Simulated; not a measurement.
A series of calculations on BHF2

### Relaxation

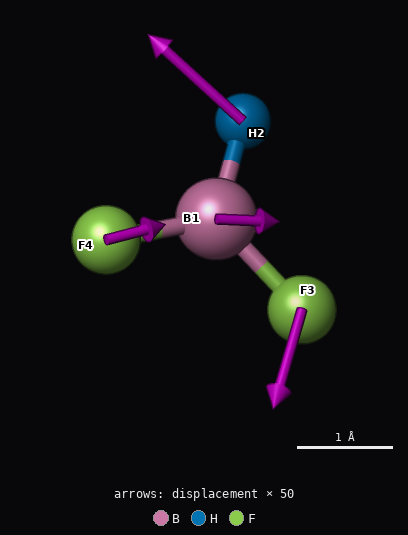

This is a relaxation of BHF$_{2}$. The starting structure is drawn; purple arrows show the displacements, 50 times their true length. The two geometries are superimposed by the best rigid fit.

A ball-and-stick model, seen at a tilt.

The run was meant to prepare an end point of a later path (reaction) calculation, from a guessed geometry; whether the relaxed structure still is that end point isn't judged here.

Level of theory: RKS PBE0/def2-mTZVP.

Input
```yaml
crystal:
  periodic: [false, false, false]
  atoms:
    - { symbol: B, position_ang: [0.265029, 0.0, 0.197536] }
    - { symbol: H, position_ang: [0.24525, 0.0, 1.379234] }
    - { symbol: F, position_ang: [1.439335, 0.0, -0.390878] }
    - { symbol: F, position_ang: [-0.825913, 0.0, -0.537092] }
basis:
  gaussian: { orbitals: def2-mTZVP }
hamiltonian:
  xc: pbe0
relax:
  f_tol: 0.03
  max_steps: 50
```

Command:
```bash
dft run input.yaml --threads 1 --pin off --max-ram 2048MiB --backend cpu --events-out ev --progress --plain --runs-dir out
```

> Describe the change and its energy.

H2 moves most after the best rigid fit: 0.027 Å. By element the largest moves are H 0.027 Å, F 0.024 Å, B 0.015 Å. Some distances before and after: B1–H2 1.182 → 1.188 Å. Bond angles that change, for instance: H2–B1–F3 117.6° → 120.9°, H2–B1–F4 123.0° → 120.9°. The energy falls by 0.009 eV in 3 geometry steps. Largest force component: 0.28 eV/Å at the start, 0.0067 eV/Å at the end. Cost: 3.1 s on 1 thread of Intel(R) Xeon(R) Platinum 8488C (Sapphire Rapids) (shared host), peak memory 0.12 GiB.

### Relaxation

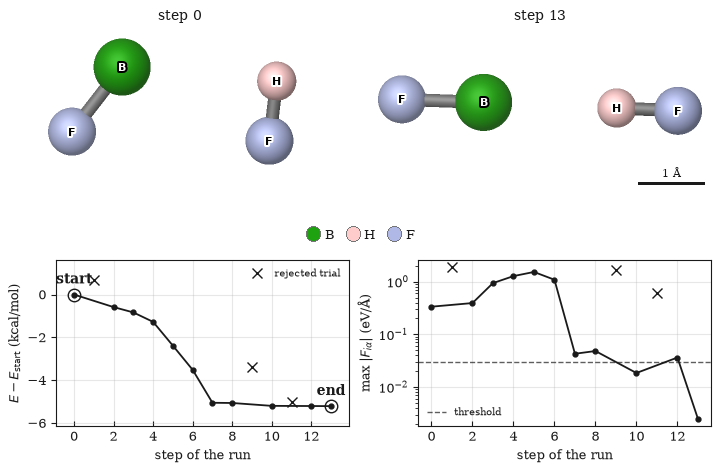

First and last geometry of a relaxation of BHF₂, with the history of the run. Style: ball-and-stick. Shown face on.

The run was meant to prepare an end point of a later path (reaction) calculation, from a guessed geometry; whether the relaxed structure still is that end point isn't judged here.

Theory: RKS PBE0/def2-mTZVP.

Input file:
```yaml
crystal:
  periodic: [false, false, false]
  atoms:
    - { symbol: B, position_ang: [-0.84835, 1.0e-06, 0.199808] }
    - { symbol: H, position_ang: [1.32913, -2.0e-06, 1.178865] }
    - { symbol: F, position_ang: [1.678323, 2.0e-06, 0.320204] }
    - { symbol: F, position_ang: [-1.035403, -1.0e-06, -1.050077] }
basis:
  gaussian: { orbitals: def2-mTZVP }
hamiltonian:
  xc: pbe0
relax:
  f_tol: 0.03
  max_steps: 50
```

Run as
```bash
dft run input.yaml --threads 1 --pin off --max-ram 2048MiB --backend cpu --events-out ev --progress --plain --runs-dir out
```

Question: Read the history and describe the run.

Answer: It converged. Over 10 accepted moves (13 points after the start) the energy falls by 5.21 kcal/mol. The largest force component goes from 0.33 to 0.0025 eV/Å. The line search rejected the trial steps at points 1, 9, 11 of the run, counted from 0. The forces were under the threshold at step 10 (counted from 0), but the run went on from there. The largest move after the best rigid fit is that of F3, 0.88 Å. By element the largest moves are F 0.88 Å, B 0.55 Å, H 0.52 Å. Near-neighbour distances that change, for instance: H2–F3 0.927 → 0.942 Å, B1–F4 1.264 → 1.257 Å.

Limits of the set-up: the start holds two separate molecules, 2.4 Å apart at their closest, whose relative position is a soft coordinate and is computed without a dispersion correction.

### Path

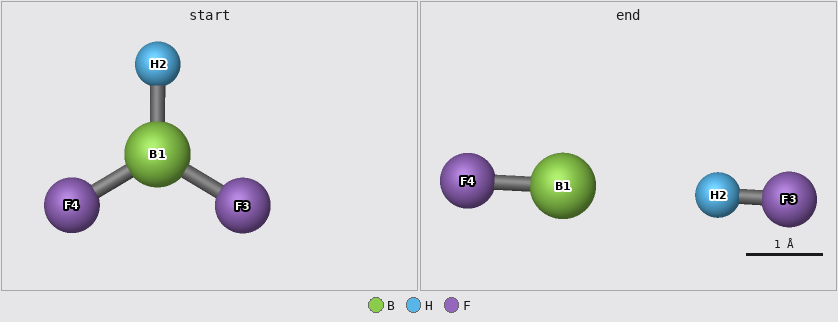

The two relaxed end points of a path for BHF$_{2}$. A ball-and-stick model, seen face on.

Theory: RKS PBE0/def2-mTZVP.

Settings: 7 movable images; climbing image; force threshold 0.05 eV/Å; iteration limit 60.

Start:
```xyz
4

B     0.2787    0.0000    0.2029
H     0.2199    0.0000    1.3894
F     1.4394    0.0000   -0.4153
F    -0.8143    0.0000   -0.5281
```

End:
```xyz
4

B    -0.6139    0.0000   -0.1487
H     1.3226    0.0000    0.5295
F     2.2132    0.0000    0.8371
F    -1.7982    0.0000   -0.5691
```

**Predict the minimum-energy path and its barrier.**

The highest point, image 3, lies 452.6 kJ/mol above the start and 81.8 kJ/mol above the end; the end is at +370.8 kJ/mol relative to the start. Breaking: B1–F3 (1.32 → 1.85 at the top → 2.99 Å), B1–H2 (1.19 → 1.37 at the top → 2.05 Å). Forming: H2–F3 (2.18 → 1.15 at the top → 0.94 Å). The band converged in 11 iterations, with a climbing image at the top. At the top, the vibrational analysis gives one imaginary mode (1326i cm⁻¹), as a transition state must have.

Energies of the converged images:

```json
{"image": "0", "path (Å)": "0.00", "E (kJ/mol)": "0.0"}
{"image": "1", "path (Å)": "0.38", "E (kJ/mol)": "75.9"}
{"image": "2", "path (Å)": "0.77", "E (kJ/mol)": "311.4"}
{"image": "3", "path (Å)": "1.15", "E (kJ/mol)": "452.6"}
{"image": "4", "path (Å)": "1.54", "E (kJ/mol)": "406.5"}
{"image": "5", "path (Å)": "1.92", "E (kJ/mol)": "386.9"}
{"image": "6", "path (Å)": "2.31", "E (kJ/mol)": "378.9"}
{"image": "7", "path (Å)": "2.70", "E (kJ/mol)": "373.1"}
{"image": "8", "path (Å)": "3.08", "E (kJ/mol)": "370.8"}
```

The geometry at the top of the path:

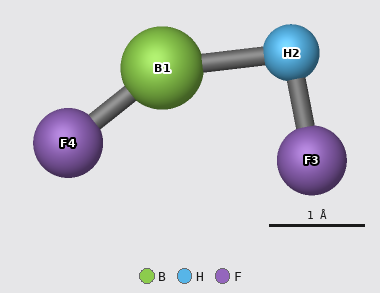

Cost: 47 s on 1 thread of Intel(R) Xeon(R) Platinum 8488C (Sapphire Rapids), on a shared host, peak memory 0.12 GiB.
